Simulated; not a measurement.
# Band structure of 1T-SiSe₂ monolayer

1T-SiSe₂ monolayer, with a = 3.474 Å in the plane. The plot shows bands taken from a PBE calculation by the program (a plane-wave cutoff of 420 eV and 18 × 18 × 1 k-points). Zero is the top of the valence band.

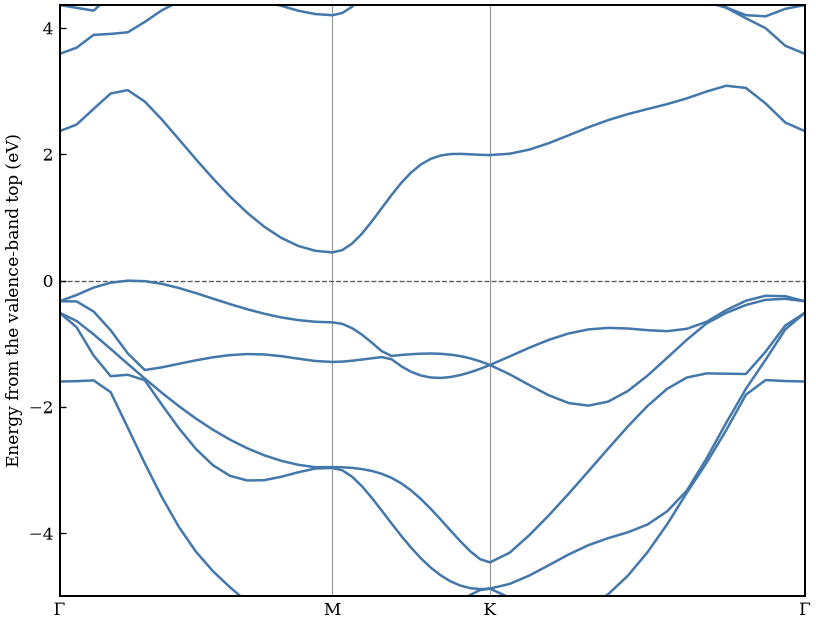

On the lines shown, the highest filled state is between Γ and M (about 25 % of the way from Γ), the lowest empty one at M. That makes an indirect gap of 0.45 eV. Vertical transitions start at 1.11 eV, at M. Gaps from PBE tend to fall short of measured ones, often by a third or more. Spin–orbit coupling isn't included.

| point | highest filled (eV) | lowest empty (eV) | difference (eV) |
| --- | --- | --- | --- |
| Γ | −0.33 | 2.37 | 2.69 |
| M | −0.66 | 0.45 | 1.11 |
| K | −1.34 | 1.99 | 3.32 |

The run (SCF, bands and DOS, PBE-D3(BJ), SiSe2, 3 atoms, k-mesh 18×18×1, cutoff 420 eV) took 25 s on 2 threads of Arm Neoverse V1, shared host.
